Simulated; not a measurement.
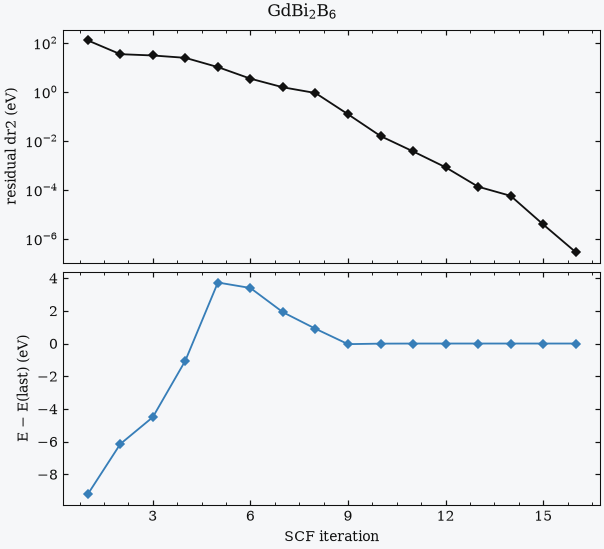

The plot shows the SCF iterations of a calculation: density residual dr2, Harris–Foulkes energy less its last value. dr2 is the charge part; the magnetisation has a residual of its own.

GdBi₂B₆ (18 atoms in the cell); DFT PBE, scalar-relativistic, plane waves, PAW; cutoff 420 eV, 6×6×4 k-mesh, Gaussian smearing of 0.05 eV, collinear spins.

### Was self-consistency reached?

It did not finish: the time limit cut it off after 16 iterations. The residual is still falling at the last step (down to 2.8 × 10⁻⁷). The program keeps the magnetisation out of the quasi-Newton mixer until iteration 7 and then restarts the mixer with it. From the first spectrum the program read the system as a metal and chose the Kerker preconditioner.

Cost: the PBE cell relaxation behind this (18 atoms in its input) was stopped at its time limit after 1.8 min of wall time on 8 threads of Arm Neoverse V1, with a peak memory of 2.6 GiB. The host was shared with other jobs. The program was a development build.
